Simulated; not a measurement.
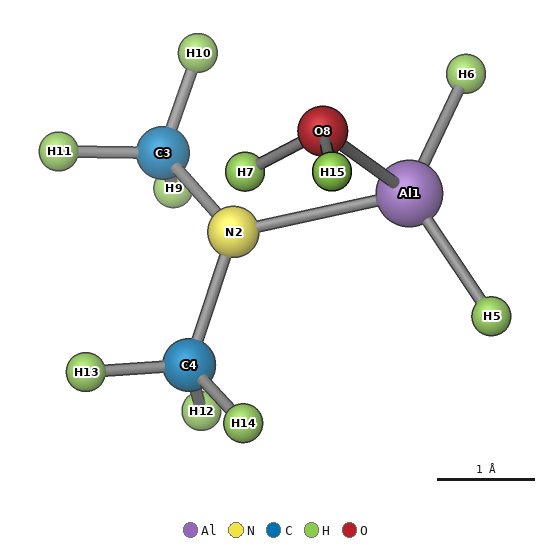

**Figure 1.** The input geometry (ball-and-stick view, seen at a tilt; atoms are numbered from 1 in the order of the input). Sticks mark near contacts. Bond lengths as drawn: Al–H 1.58 to 1.59 Å, Al–N 1.92 Å, Al–O 1.97 Å, C–H 1.10 to 1.11 Å, C–N 1.46 Å and H–O 0.97 to 1.08 Å.

## Run report: C₂H₁₀AlNO, molecular dynamics (part 1 of 3)

- system: C₂H₁₀AlNO
- method: UKS B3LYP-D4/def2-SVP

It belongs to a series of runs on one base structure; here: dynamics from the highest image of the converged band. Figures and captions count atoms from 1; the log counts them from 0 in places.

### Output
```
Engine: dft, aarch64-unknown-linux-gnu
Functional definition: B3LYP
  parameter a0 = 0.2
  parameter ax = 0.72
  parameter ac = 0.81
  exchange = (1 - a0 - ax)*slater_x + ax*b88_x + a0*exact_x
  correlation = (1 - ac)*vwn_rpa_c + ac*lyp_c
1354 factors; integrals over basis functions are off by at most 3.0e-4 eV
mean field evaluation 1: about -12356.3671 eV, gradient 4.8e1 eV
mean field evaluation 2: about -12343.5116 eV, gradient 7.1e1 eV
mean field evaluation 4: about -12366.1702 eV, gradient 4.3e0 eV
mean field evaluation 8: about -12366.2623 eV, gradient 3.0e-2 eV
mean field evaluation 16: about -12366.2623 eV, gradient 2.6e-5 eV
mean field -12366.26233524 eV, -454.4517586664 hartree, gradient 2.6e-5 eV, S^2 0.000000; 0 other end points of the search recorded, 0 dependent functions left out
the calculation of the forces begins
reference -12366.26260386 eV, -454.4517685380 hartree; 25, 25 occupied and 99, 99 virtual orbitals, 1354 factors
md step     0: t =     0.00 fs  T =   300.0 K  F+E_penalty+E_count = -12366.73414595 eV  E_kin = 0.504114 eV  conserved = -12366.23003195 eV  (27 SCF iters)
these checks for a lower state are left out or cut short: starts, cluster_reference, orbital_swaps, neighbouring_geometries, increment
1354 factors; integrals over basis functions are off by at most 3.0e-4 eV
mean field -12366.24735307 eV, -454.4512080816 hartree, gradient 6.3e-5 eV, S^2 0.000000; 0 other end points of the search recorded, 0 dependent functions left out
the calculation of the forces begins
reference -12366.24762202 eV, -454.4512179657 hartree; 25, 25 occupied and 99, 99 virtual orbitals, 1354 factors
md step     1: t =     0.50 fs  T =   291.3 K  F+E_penalty+E_count = -12366.71918564 eV  E_kin = 0.489533 eV  conserved = -12366.22965299 eV  (29 SCF iters, 3 dispersion substeps)
[... from here on the SCF iterations and repeated set-up lines of each step are left out, up to the last step ...]
md step     2: t =     1.00 fs  T =   268.0 K  F+E_penalty+E_count = -12366.67936543 eV  E_kin = 0.450406 eV  conserved = -12366.22895956 eV  (29 SCF iters, 3 dispersion substeps)
md step     3: t =     1.50 fs  T =   236.2 K  F+E_penalty+E_count = -12366.62513737 eV  E_kin = 0.396965 eV  conserved = -12366.22817268 eV  (29 SCF iters, 3 dispersion substeps)
md step     4: t =     2.00 fs  T =   203.1 K  F+E_penalty+E_count = -12366.56867604 eV  E_kin = 0.341205 eV  conserved = -12366.22747113 eV  (29 SCF iters, 3 dispersion substeps)
md step     5: t =     2.50 fs  T =   175.0 K  F+E_penalty+E_count = -12366.52099260 eV  E_kin = 0.294019 eV  conserved = -12366.22697392 eV  (26 SCF iters, 3 dispersion substeps)
md step     6: t =     3.00 fs  T =   156.6 K  F+E_penalty+E_count = -12366.48995647 eV  E_kin = 0.263211 eV  conserved = -12366.22674516 eV  (26 SCF iters, 3 dispersion substeps)
md step     7: t =     3.50 fs  T =   150.2 K  F+E_penalty+E_count = -12366.47920009 eV  E_kin = 0.252395 eV  conserved = -12366.22680540 eV  (26 SCF iters, 3 dispersion substeps)
md step     8: t =     4.00 fs  T =   155.1 K  F+E_penalty+E_count = -12366.48776172 eV  E_kin = 0.260624 eV  conserved = -12366.22713807 eV  (26 SCF iters, 3 dispersion substeps)
md step     9: t =     4.50 fs  T =   168.2 K  F+E_penalty+E_count = -12366.51037468 eV  E_kin = 0.282687 eV  conserved = -12366.22768769 eV  (26 SCF iters, 3 dispersion substeps)
md step    10: t =     5.00 fs  T =   184.5 K  F+E_penalty+E_count = -12366.53842611 eV  E_kin = 0.310075 eV  conserved = -12366.22835149 eV  (29 SCF iters, 3 dispersion substeps)
md step    11: t =     5.50 fs  T =   198.0 K  F+E_penalty+E_count = -12366.56169099 eV  E_kin = 0.332719 eV  conserved = -12366.22897193 eV  (29 SCF iters, 3 dispersion substeps)
md step    12: t =     6.00 fs  T =   203.3 K  F+E_penalty+E_count = -12366.57090004 eV  E_kin = 0.341553 eV  conserved = -12366.22934681 eV  (28 SCF iters, 3 dispersion substeps)
md step    13: t =     6.50 fs  T =   197.4 K  F+E_penalty+E_count = -12366.56090943 eV  E_kin = 0.331630 eV  conserved = -12366.22927938 eV  (29 SCF iters, 3 dispersion substeps)
md step    14: t =     7.00 fs  T =   181.5 K  F+E_penalty+E_count = -12366.53363471 eV  E_kin = 0.304957 eV  conserved = -12366.22867794 eV  (29 SCF iters, 3 dispersion substeps)
md step    15: t =     7.50 fs  T =   161.6 K  F+E_penalty+E_count = -12366.49919459 eV  E_kin = 0.271517 eV  conserved = -12366.22767719 eV  (29 SCF iters, 3 dispersion substeps)
md step    16: t =     8.00 fs  T =   146.9 K  F+E_penalty+E_count = -12366.47355035 eV  E_kin = 0.246875 eV  conserved = -12366.22667533 eV  (28 SCF iters, 3 dispersion substeps)
md step    17: t =     8.50 fs  T =   146.5 K  F+E_penalty+E_count = -12366.47230211 eV  E_kin = 0.246129 eV  conserved = -12366.22617360 eV  (25 SCF iters, 3 dispersion substeps)
md step    18: t =     9.00 fs  T =   164.7 K  F+E_penalty+E_count = -12366.50314851 eV  E_kin = 0.276683 eV  conserved = -12366.22646569 eV  (28 SCF iters, 3 dispersion substeps)
md step    19: t =     9.50 fs  T =   198.8 K  F+E_penalty+E_count = -12366.56156184 eV  E_kin = 0.334143 eV  conserved = -12366.22741916 eV  (29 SCF iters, 3 dispersion substeps)
md step    20: t =    10.00 fs  T =   240.5 K  F+E_penalty+E_count = -12366.63277556 eV  E_kin = 0.404210 eV  conserved = -12366.22856550 eV  (29 SCF iters, 3 dispersion substeps)
md step    21: t =    10.50 fs  T =   279.3 K  F+E_penalty+E_count = -12366.69880535 eV  E_kin = 0.469399 eV  conserved = -12366.22940593 eV  (28 SCF iters, 3 dispersion substeps)
md step    22: t =    11.00 fs  T =   307.3 K  F+E_penalty+E_count = -12366.74606782 eV  E_kin = 0.516399 eV  conserved = -12366.22966889 eV  (29 SCF iters, 3 dispersion substeps)
md step    23: t =    11.50 fs  T =   321.6 K  F+E_penalty+E_count = -12366.76976419 eV  E_kin = 0.540403 eV  conserved = -12366.22936155 eV  (29 SCF iters, 3 dispersion substeps)
md step    24: t =    12.00 fs  T =   324.6 K  F+E_penalty+E_count = -12366.77406633 eV  E_kin = 0.545389 eV  conserved = -12366.22867735 eV  (29 SCF iters, 3 dispersion substeps)
md step    25: t =    12.50 fs  T =   322.2 K  F+E_penalty+E_count = -12366.76934927 eV  E_kin = 0.541469 eV  conserved = -12366.22788000 eV  (28 SCF iters, 3 dispersion substeps)
md step    26: t =    13.00 fs  T =   321.9 K  F+E_penalty+E_count = -12366.76820210 eV  E_kin = 0.540967 eV  conserved = -12366.22723501 eV  (27 SCF iters, 3 dispersion substeps)
md step    27: t =    13.50 fs  T =   329.9 K  F+E_penalty+E_count = -12366.78134579 eV  E_kin = 0.554358 eV  conserved = -12366.22698734 eV  (29 SCF iters, 3 dispersion substeps)
md step    28: t =    14.00 fs  T =   349.1 K  F+E_penalty+E_count = -12366.81390572 eV  E_kin = 0.586557 eV  conserved = -12366.22734830 eV  (29 SCF iters, 3 dispersion substeps)
md step    29: t =    14.50 fs  T =   377.3 K  F+E_penalty+E_count = -12366.86236213 eV  E_kin = 0.633933 eV  conserved = -12366.22842867 eV  (28 SCF iters, 3 dispersion substeps)
md step    30: t =    15.00 fs  T =   406.6 K  F+E_penalty+E_count = -12366.91329603 eV  E_kin = 0.683247 eV  conserved = -12366.23004867 eV  (26 SCF iters, 3 dispersion substeps)
md step    31: t =    15.50 fs  T =   425.6 K  F+E_penalty+E_count = -12366.94663371 eV  E_kin = 0.715146 eV  conserved = -12366.23148732 eV  (27 SCF iters, 3 dispersion substeps)
md step    32: t =    16.00 fs  T =   425.5 K  F+E_penalty+E_count = -12366.94650767 eV  E_kin = 0.714948 eV  conserved = -12366.23155997 eV  (29 SCF iters, 3 dispersion substeps)
md step    33: t =    16.50 fs  T =   409.3 K  F+E_penalty+E_count = -12366.91743776 eV  E_kin = 0.687759 eV  conserved = -12366.22967843 eV  (28 SCF iters, 3 dispersion substeps)
md step    34: t =    17.00 fs  T =   394.5 K  F+E_penalty+E_count = -12366.89028265 eV  E_kin = 0.662928 eV  conserved = -12366.22735479 eV  (28 SCF iters, 3 dispersion substeps)
md step    35: t =    17.50 fs  T =   400.0 K  F+E_penalty+E_count = -12366.89942516 eV  E_kin = 0.672148 eV  conserved = -12366.22727761 eV  (27 SCF iters, 3 dispersion substeps)
md step    36: t =    18.00 fs  T =   426.6 K  F+E_penalty+E_count = -12366.94648765 eV  E_kin = 0.716803 eV  conserved = -12366.22968486 eV  (27 SCF iters, 3 dispersion substeps)
md step    37: t =    18.50 fs  T =   455.7 K  F+E_penalty+E_count = -12366.99759636 eV  E_kin = 0.765702 eV  conserved = -12366.23189413 eV  (27 SCF iters, 3 dispersion substeps)
md step    38: t =    19.00 fs  T =   468.7 K  F+E_penalty+E_count = -12367.01962233 eV  E_kin = 0.787592 eV  conserved = -12366.23203032 eV  (27 SCF iters, 3 dispersion substeps)
md step    39: t =    19.50 fs  T =   462.2 K  F+E_penalty+E_count = -12367.00735228 eV  E_kin = 0.776649 eV  conserved = -12366.23070363 eV  (27 SCF iters, 3 dispersion substeps)
md step    40: t =    20.00 fs  T =   444.9 K  F+E_penalty+E_count = -12366.97702353 eV  E_kin = 0.747625 eV  conserved = -12366.22939831 eV  (28 SCF iters, 3 dispersion substeps)
md step    41: t =    20.50 fs  T =   426.7 K  F+E_penalty+E_count = -12366.94592234 eV  E_kin = 0.717053 eV  conserved = -12366.22886889 eV  (28 SCF iters, 3 dispersion substeps)
md step    42: t =    21.00 fs  T =   411.8 K  F+E_penalty+E_count = -12366.92096257 eV  E_kin = 0.692019 eV  conserved = -12366.22894331 eV  (28 SCF iters, 3 dispersion substeps)
md step    43: t =    21.50 fs  T =   399.5 K  F+E_penalty+E_count = -12366.90044281 eV  E_kin = 0.671346 eV  conserved = -12366.22909681 eV  (29 SCF iters, 3 dispersion substeps)
md step    44: t =    22.00 fs  T =   388.3 K  F+E_penalty+E_count = -12366.88140944 eV  E_kin = 0.652439 eV  conserved = -12366.22897058 eV  (29 SCF iters, 3 dispersion substeps)
md step    45: t =    22.50 fs  T =   378.8 K  F+E_penalty+E_count = -12366.86502102 eV  E_kin = 0.636484 eV  conserved = -12366.22853698 eV  (29 SCF iters, 3 dispersion substeps)
md step    46: t =    23.00 fs  T =   374.4 K  F+E_penalty+E_count = -12366.85713045 eV  E_kin = 0.629109 eV  conserved = -12366.22802111 eV  (28 SCF iters, 3 dispersion substeps)
md step    47: t =    23.50 fs  T =   379.2 K  F+E_penalty+E_count = -12366.86499830 eV  E_kin = 0.637233 eV  conserved = -12366.22776499 eV  (28 SCF iters, 3 dispersion substeps)
md step    48: t =    24.00 fs  T =   395.2 K  F+E_penalty+E_count = -12366.89217241 eV  E_kin = 0.664057 eV  conserved = -12366.22811582 eV  (28 SCF iters, 3 dispersion substeps)
md step    49: t =    24.50 fs  T =   419.0 K  F+E_penalty+E_count = -12366.93342460 eV  E_kin = 0.704124 eV  conserved = -12366.22930042 eV  (29 SCF iters, 3 dispersion substeps)
md step    50: t =    25.00 fs  T =   440.8 K  F+E_penalty+E_count = -12366.97192095 eV  E_kin = 0.740735 eV  conserved = -12366.23118633 eV  (28 SCF iters, 3 dispersion substeps)
md step    51: t =    25.50 fs  T =   446.0 K  F+E_penalty+E_count = -12366.98238575 eV  E_kin = 0.749494 eV  conserved = -12366.23289140 eV  (28 SCF iters, 3 dispersion substeps)
md step    52: t =    26.00 fs  T =   424.2 K  F+E_penalty+E_count = -12366.94545583 eV  E_kin = 0.712778 eV  conserved = -12366.23267832 eV  (28 SCF iters, 3 dispersion substeps)
md step    53: t =    26.50 fs  T =   382.8 K  F+E_penalty+E_count = -12366.87255631 eV  E_kin = 0.643210 eV  conserved = -12366.22934604 eV  (29 SCF iters, 3 dispersion substeps)
md step    54: t =    27.00 fs  T =   353.4 K  F+E_penalty+E_count = -12366.81892227 eV  E_kin = 0.593807 eV  conserved = -12366.22511549 eV  (29 SCF iters, 3 dispersion substeps)
md step    55: t =    27.50 fs  T =   370.5 K  F+E_penalty+E_count = -12366.84748313 eV  E_kin = 0.622506 eV  conserved = -12366.22497725 eV  (29 SCF iters, 3 dispersion substeps)
md step    56: t =    28.00 fs  T =   434.4 K  F+E_penalty+E_count = -12366.95980250 eV  E_kin = 0.729956 eV  conserved = -12366.22984616 eV  (29 SCF iters, 3 dispersion substeps)
md step    57: t =    28.50 fs  T =   505.7 K  F+E_penalty+E_count = -12367.08453900 eV  E_kin = 0.849774 eV  conserved = -12366.23476456 eV  (29 SCF iters, 3 dispersion substeps)
md step    58: t =    29.00 fs  T =   541.3 K  F+E_penalty+E_count = -12367.14550747 eV  E_kin = 0.909666 eV  conserved = -12366.23584168 eV  (29 SCF iters, 3 dispersion substeps)
md step    59: t =    29.50 fs  T =   527.4 K  F+E_penalty+E_count = -12367.11974259 eV  E_kin = 0.886215 eV  conserved = -12366.23352760 eV  (28 SCF iters, 3 dispersion substeps)
md step    60: t =    30.00 fs  T =   479.5 K  F+E_penalty+E_count = -12367.03579602 eV  E_kin = 0.805661 eV  conserved = -12366.23013519 eV  (27 SCF iters, 3 dispersion substeps)
md step    61: t =    30.50 fs  T =   424.8 K  F+E_penalty+E_count = -12366.94134501 eV  E_kin = 0.713821 eV  conserved = -12366.22752438 eV  (28 SCF iters, 3 dispersion substeps)
md step    62: t =    31.00 fs  T =   385.7 K  F+E_penalty+E_count = -12366.87460646 eV  E_kin = 0.648136 eV  conserved = -12366.22647074 eV  (29 SCF iters, 3 dispersion substeps)
md step    63: t =    31.50 fs  T =   371.7 K  F+E_penalty+E_count = -12366.85138328 eV  E_kin = 0.624584 eV  conserved = -12366.22679934 eV  (28 SCF iters, 3 dispersion substeps)
md step    64: t =    32.00 fs  T =   380.2 K  F+E_penalty+E_count = -12366.86669853 eV  E_kin = 0.638890 eV  conserved = -12366.22780859 eV  (29 SCF iters, 3 dispersion substeps)
md step    65: t =    32.50 fs  T =   402.3 K  F+E_penalty+E_count = -12366.90480648 eV  E_kin = 0.676022 eV  conserved = -12366.22878425 eV  (29 SCF iters, 3 dispersion substeps)
md step    66: t =    33.00 fs  T =   428.8 K  F+E_penalty+E_count = -12366.94989370 eV  E_kin = 0.720546 eV  conserved = -12366.22934816 eV  (29 SCF iters, 3 dispersion substeps)
md step    67: t =    33.50 fs  T =   453.8 K  F+E_penalty+E_count = -12366.99209394 eV  E_kin = 0.762573 eV  conserved = -12366.22952050 eV  (29 SCF iters, 3 dispersion substeps)
md step    68: t =    34.00 fs  T =   474.9 K  F+E_penalty+E_count = -12367.02757692 eV  E_kin = 0.797981 eV  conserved = -12366.22959570 eV  (28 SCF iters, 3 dispersion substeps)
md step    69: t =    34.50 fs  T =   490.7 K  F+E_penalty+E_count = -12367.05445593 eV  E_kin = 0.824500 eV  conserved = -12366.22995626 eV  (29 SCF iters, 3 dispersion substeps)
md step    70: t =    35.00 fs  T =   497.8 K  F+E_penalty+E_count = -12367.06742504 eV  E_kin = 0.836573 eV  conserved = -12366.23085216 eV  (29 SCF iters, 3 dispersion substeps)
md step    71: t =    35.50 fs  T =   489.5 K  F+E_penalty+E_count = -12367.05468073 eV  E_kin = 0.822594 eV  conserved = -12366.23208691 eV  (29 SCF iters, 3 dispersion substeps)
md step    72: t =    36.00 fs  T =   457.8 K  F+E_penalty+E_count = -12367.00186665 eV  E_kin = 0.769195 eV  conserved = -12366.23267139 eV  (29 SCF iters, 3 dispersion substeps)
md step    73: t =    36.50 fs  T =   402.4 K  F+E_penalty+E_count = -12366.90729134 eV  E_kin = 0.676235 eV  conserved = -12366.23105652 eV  (29 SCF iters, 3 dispersion substeps)
md step    74: t =    37.00 fs  T =   342.7 K  F+E_penalty+E_count = -12366.80282751 eV  E_kin = 0.575867 eV  conserved = -12366.22696046 eV  (28 SCF iters, 3 dispersion substeps)
md step    75: t =    37.50 fs  T =   315.3 K  F+E_penalty+E_count = -12366.75337926 eV  E_kin = 0.529824 eV  conserved = -12366.22355505 eV  (28 SCF iters, 3 dispersion substeps)
md step    76: t =    38.00 fs  T =   347.6 K  F+E_penalty+E_count = -12366.80900903 eV  E_kin = 0.584047 eV  conserved = -12366.22496184 eV  (29 SCF iters, 3 dispersion substeps)
md step    77: t =    38.50 fs  T =   427.4 K  F+E_penalty+E_count = -12366.94853239 eV  E_kin = 0.718218 eV  conserved = -12366.23031449 eV  (29 SCF iters, 3 dispersion substeps)
md step    78: t =    39.00 fs  T =   509.9 K  F+E_penalty+E_count = -12367.09168239 eV  E_kin = 0.856870 eV  conserved = -12366.23481284 eV  (28 SCF iters, 3 dispersion substeps)
md step    79: t =    39.50 fs  T =   553.9 K  F+E_penalty+E_count = -12367.16650320 eV  E_kin = 0.930730 eV  conserved = -12366.23577320 eV  (28 SCF iters, 3 dispersion substeps)
md step    80: t =    40.00 fs  T =   546.3 K  F+E_penalty+E_count = -12367.15176022 eV  E_kin = 0.917916 eV  conserved = -12366.23384423 eV  (28 SCF iters, 3 dispersion substeps)
md step    81: t =    40.50 fs  T =   500.4 K  F+E_penalty+E_count = -12367.07157874 eV  E_kin = 0.840855 eV  conserved = -12366.23072404 eV  (27 SCF iters, 3 dispersion substeps)
md step    82: t =    41.00 fs  T =   442.3 K  F+E_penalty+E_count = -12366.97099912 eV  E_kin = 0.743192 eV  conserved = -12366.22780735 eV  (29 SCF iters, 3 dispersion substeps)
md step    83: t =    41.50 fs  T =   397.4 K  F+E_penalty+E_count = -12366.89382996 eV  E_kin = 0.667842 eV  conserved = -12366.22598798 eV  (28 SCF iters, 3 dispersion substeps)
md step    84: t =    42.00 fs  T =   382.3 K  F+E_penalty+E_count = -12366.86796898 eV  E_kin = 0.642361 eV  conserved = -12366.22560841 eV  (28 SCF iters, 3 dispersion substeps)
md step    85: t =    42.50 fs  T =   400.6 K  F+E_penalty+E_count = -12366.89951891 eV  E_kin = 0.673102 eV  conserved = -12366.22641695 eV  (29 SCF iters, 3 dispersion substeps)
md step    86: t =    43.00 fs  T =   445.4 K  F+E_penalty+E_count = -12366.97613566 eV  E_kin = 0.748360 eV  conserved = -12366.22777614 eV  (29 SCF iters, 3 dispersion substeps)
md step    87: t =    43.50 fs  T =   504.3 K  F+E_penalty+E_count = -12367.07641668 eV  E_kin = 0.847346 eV  conserved = -12366.22907058 eV  (29 SCF iters, 3 dispersion substeps)
md step    88: t =    44.00 fs  T =   564.9 K  F+E_penalty+E_count = -12367.17930669 eV  E_kin = 0.949290 eV  conserved = -12366.23001653 eV  (28 SCF iters, 3 dispersion substeps)
md step    89: t =    44.50 fs  T =   617.8 K  F+E_penalty+E_count = -12367.26881925 eV  E_kin = 1.038113 eV  conserved = -12366.23070632 eV  (28 SCF iters, 3 dispersion substeps)
md step    90: t =    45.00 fs  T =   655.7 K  F+E_penalty+E_count = -12367.33324750 eV  E_kin = 1.101817 eV  conserved = -12366.23143049 eV  (29 SCF iters, 3 dispersion substeps)
md step    91: t =    45.50 fs  T =   671.9 K  F+E_penalty+E_count = -12367.36148687 eV  E_kin = 1.129124 eV  conserved = -12366.23236268 eV  (29 SCF iters, 3 dispersion substeps)
md step    92: t =    46.00 fs  T =   659.4 K  F+E_penalty+E_count = -12367.34126791 eV  E_kin = 1.108107 eV  conserved = -12366.23316114 eV  (29 SCF iters, 3 dispersion substeps)
md step    93: t =    46.50 fs  T =   614.3 K  F+E_penalty+E_count = -12367.26504650 eV  E_kin = 1.032321 eV  conserved = -12366.23272534 eV  (29 SCF iters, 3 dispersion substeps)
md step    94: t =    47.00 fs  T =   545.2 K  F+E_penalty+E_count = -12367.14595254 eV  E_kin = 0.916072 eV  conserved = -12366.22988011 eV  (29 SCF iters, 3 dispersion substeps)
md step    95: t =    47.50 fs  T =   480.0 K  F+E_penalty+E_count = -12367.03206366 eV  E_kin = 0.806582 eV  conserved = -12366.22548180 eV  (28 SCF iters, 3 dispersion substeps)
md step    96: t =    48.00 fs  T =   456.3 K  F+E_penalty+E_count = -12366.99004431 eV  E_kin = 0.766704 eV  conserved = -12366.22333996 eV  (29 SCF iters, 3 dispersion substeps)
md step    97: t =    48.50 fs  T =   490.7 K  F+E_penalty+E_count = -12367.05061477 eV  E_kin = 0.824508 eV  conserved = -12366.22610718 eV  (28 SCF iters, 3 dispersion substeps)
md step    98: t =    49.00 fs  T =   560.4 K  F+E_penalty+E_count = -12367.17290957 eV  E_kin = 0.941603 eV  conserved = -12366.23130668 eV  (29 SCF iters, 3 dispersion substeps)
md step    99: t =    49.50 fs  T =   621.0 K  F+E_penalty+E_count = -12367.27828090 eV  E_kin = 1.043486 eV  conserved = -12366.23479509 eV  (27 SCF iters, 3 dispersion substeps)
md step   100: t =    50.00 fs  T =   639.4 K  F+E_penalty+E_count = -12367.30964887 eV  E_kin = 1.074415 eV  conserved = -12366.23523399 eV  (28 SCF iters, 3 dispersion substeps)
md step   101: t =    50.50 fs  T =   607.8 K  F+E_penalty+E_count = -12367.25495321 eV  E_kin = 1.021383 eV  conserved = -12366.23357042 eV  (28 SCF iters, 3 dispersion substeps)
md step   102: t =    51.00 fs  T =   538.7 K  F+E_penalty+E_count = -12367.13630389 eV  E_kin = 0.905295 eV  conserved = -12366.23100910 eV  (29 SCF iters, 3 dispersion substeps)
md step   103: t =    51.50 fs  T =   454.5 K  F+E_penalty+E_count = -12366.99210427 eV  E_kin = 0.763757 eV  conserved = -12366.22834725 eV  (29 SCF iters, 3 dispersion substeps)
md step   104: t =    52.00 fs  T =   379.4 K  F+E_penalty+E_count = -12366.86369619 eV  E_kin = 0.637526 eV  conserved = -12366.22617030 eV  (29 SCF iters, 3 dispersion substeps)
md step   105: t =    52.50 fs  T =   333.4 K  F+E_penalty+E_count = -12366.78528579 eV  E_kin = 0.560316 eV  conserved = -12366.22497016 eV  (29 SCF iters, 3 dispersion substeps)
md step   106: t =    53.00 fs  T =   327.8 K  F+E_penalty+E_count = -12366.77588304 eV  E_kin = 0.550890 eV  conserved = -12366.22499326 eV  (29 SCF iters, 3 dispersion substeps)
md step   107: t =    53.50 fs  T =   362.5 K  F+E_penalty+E_count = -12366.83532246 eV  E_kin = 0.609216 eV  conserved = -12366.22610636 eV  (29 SCF iters, 3 dispersion substeps)
```

Run time: the B3LYP-D4/def2-SVP dynamics run behind this (15 atoms in its input) took 16 min (wall time) on 4 threads of Arm Neoverse N1, with a peak memory of 0.41 GiB. Launch command: `dft run input.yaml --threads 4 --pin off --max-ram 5120MiB --backend cpu --events-out ev --progress --plain --runs-dir out`. The host was shared with other jobs. The program was a development build.
